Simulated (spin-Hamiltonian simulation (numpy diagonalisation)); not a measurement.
# Zeeman diagram of Cu²⁺

Levels of a spin Hamiltonian for Cu²⁺ in an elongated octahedron with the field along y. Spin S = 1/2; g⊥ = 2.0336 and g∥ = 2.2615; A⊥(⁶³Cu) = −88.5 MHz and A∥(⁶³Cu) = −619 MHz.

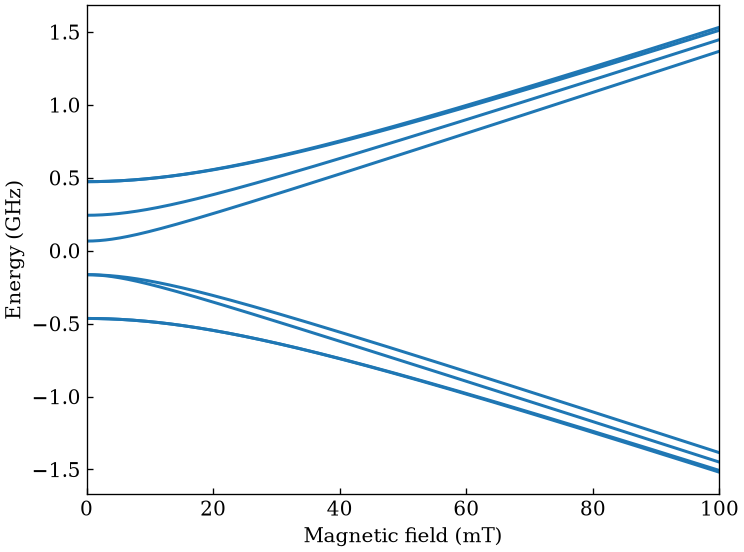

The diagram has 8 levels: 2S + 1 = 2 for the electron spin times 2I + 1 = 4 for the ⁶³Cu nucleus. At zero field they fall into five groups between 0 and 938 MHz above the lowest. The splitting comes from the hyperfine coupling alone. Towards strong fields the slopes approach ±g μ_B/2h = ±14.2 GHz/T.

Unless a measurement is named, the values are calculated.
